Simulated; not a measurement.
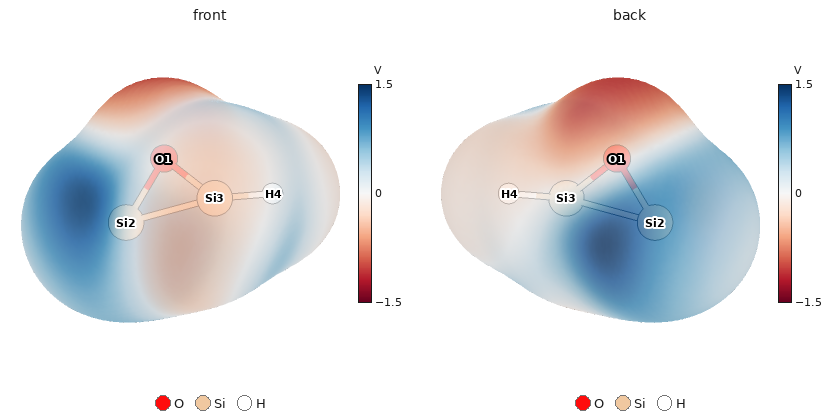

*HOSi$_{2}$ (SMILES O1[Si]=[SiH]1) (doublet). The electrostatic potential painted on the density surface at 0.001 e/bohr³, seen from the front and from behind; red is negative and blue positive.*

Geometry: PBE0-D3(BJ)/def2-SVP.

Computed with isolated molecule in a Gaussian basis; Kohn-Sham density functional theory, functional PBE0.

**Describe the electrostatic potential map.**

The most negative region (about −1.0 V) lies over O1, the most positive (about +1.4 V) over Si2. O1 is a likely acceptor of a hydrogen bond.

**How polar is the molecule by this calculation?**

Its dipole moment is 1.34 D.

Time and hardware: the run behind this (4 atoms in its input) took 8.7 s (wall time) on one thread of Intel Xeon Platinum 8259CL (Skylake/Cascade Lake). The host was shared with other jobs. The program was a development build.
